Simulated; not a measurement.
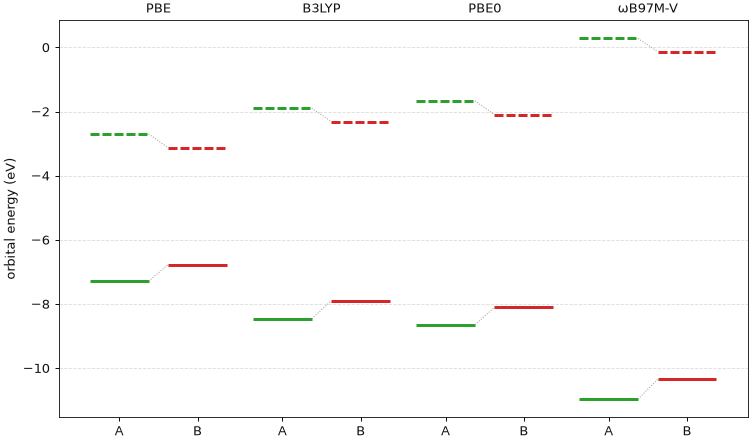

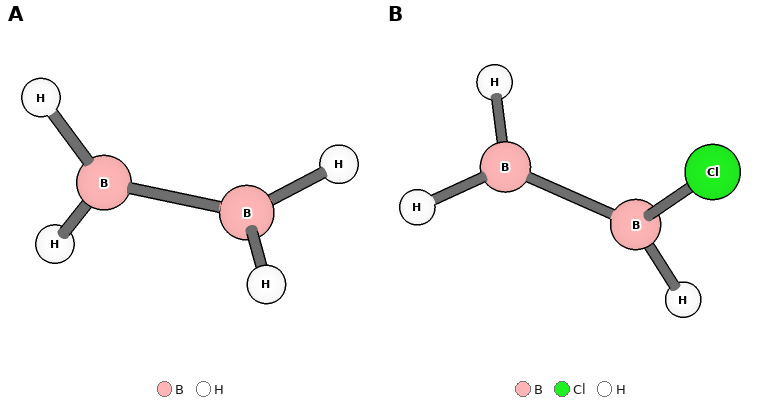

One change: A, B₂H₄ (SMILES BB), becomes B, B₂H₃Cl (SMILES BBCl). H on B is replaced by Cl. HOMO (solid) and LUMO (dashed) computed in def2-TZVPP at PBE0-D4/def2-TZVP geometries, both minima by their frequencies, gas phase. Empty levels above zero depend strongly on the basis.

**What does the change do to HOMO and LUMO?**

PBE: the HOMO rises by 0.52 eV, the LUMO falls by 0.43 eV, and the separation goes from 4.59 to 3.64 eV. B3LYP: the HOMO rises by 0.56 eV, the LUMO falls by 0.42 eV, and the separation goes from 6.57 to 5.58 eV. PBE0: the HOMO rises by 0.54 eV, the LUMO falls by 0.43 eV, and the separation goes from 6.98 to 6.01 eV. ωB97M-V: the HOMO rises by 0.61 eV, the LUMO falls by 0.41 eV, and the separation goes from 11.24 to 10.22 eV.

**Do the functionals agree on the effect?**

They agree on the direction for both levels; the HOMO shift lies between 0.52 and 0.61 eV and the LUMO shift between −0.43 and −0.41 eV, while the separations themselves differ by up to 6.7 eV between functionals.
